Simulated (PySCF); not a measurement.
C3H7NSi2 (SMILES [H]/N=C\[SiH2]C#C[SiH3])

```xyz
13

N    -2.3080    0.9195   -1.0116
C    -2.6248    0.0672   -0.1420
Si   -1.4838   -0.9610    0.9962
C     0.2363   -0.4452    0.5617
C     1.3347   -0.0574    0.2271
Si    3.0200    0.5205   -0.2747
H    -1.3030    1.0730   -1.1129
H    -3.6999   -0.0899   -0.0424
H    -1.7804   -0.6257    2.3916
H    -1.6841   -2.3829    0.7033
H     3.6693    1.0990    0.9040
H     2.8557    1.5247   -1.3288
H     3.7636   -0.6412   -0.7677
```

Geometry: GFN2-xTB.

The calculation used PBE0/pcSseg-1, SCF density, gas phase, non-relativistic in PySCF.

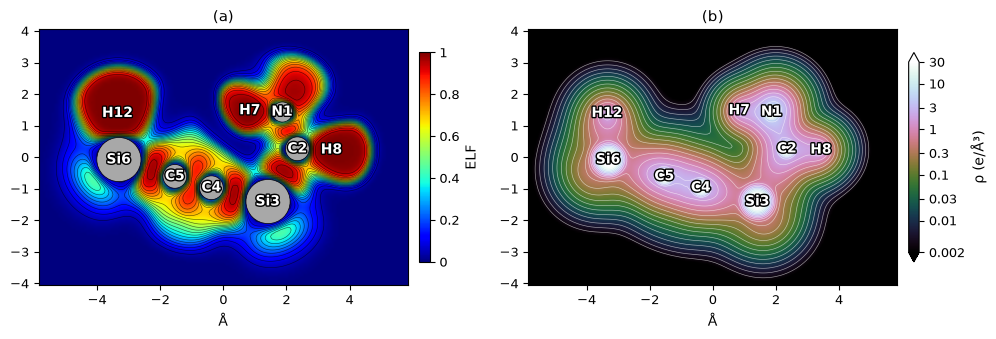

Figure 1. (a) ELF; (b) total electron density on the plane of atoms C5, Si6 and H12. Grey discs cover the atomic cores in the ELF map.

Describe what can be read from this map.

Answer.
- The plane passes through N, C, Si and H nuclei.
- C–C (1.21 Å): the density is about 2.8 e/Å³ at the midpoint; the ELF peaks at about 0.90 between the atoms: a short, multiple covalent bond.
- C–N (1.26 Å): ρ at the midpoint is about 2.8 e/Å³; the ELF peaks at about 0.90 between the atoms (a short, multiple covalent bond).
- C–Si (1.85 Å): the density is about 0.93 e/Å³ at the midpoint; the ELF peaks at about 0.95 between the atoms (a covalent bond).
- N–H (1.02 Å): ρ is about 2.8 e/Å³ halfway; the ELF climbs to about 1 towards the hydrogen, as it does in any bond to H; an ordinary covalent bond to hydrogen.
- C–Si (1.91 Å): ρ is about 0.92 e/Å³ halfway; the ELF peaks at about 1 between the atoms, as expected for a shared electron pair.
- The ELF also peaks beside N1, away from the bonds: lone-pair regions.

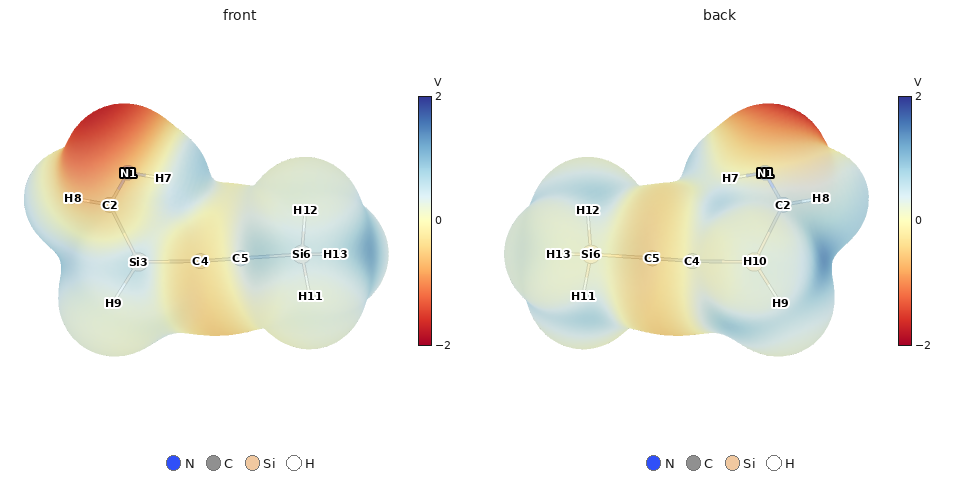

Figure 2. The molecular electrostatic potential painted on the density surface at 0.001 e/bohr³, seen from the front and from behind; red is negative and blue positive.

Describe the electrostatic potential map.

Answer. The most negative region (about −1.7 V) lies over N1, the most positive (about +1.2 V) over Si3 and Si6. N1 is a likely acceptor of a hydrogen bond.

How polar is the molecule by this calculation?

Answer. Its dipole moment is 1.91 D.

Timing: the PBE0/pcSseg-1 NMR shielding run behind this (13 atoms in its input) took 40 s (wall time) on one thread of Arm Neoverse N1, with a peak memory of 0.82 GiB. The host was shared with other jobs, which can slow a run.
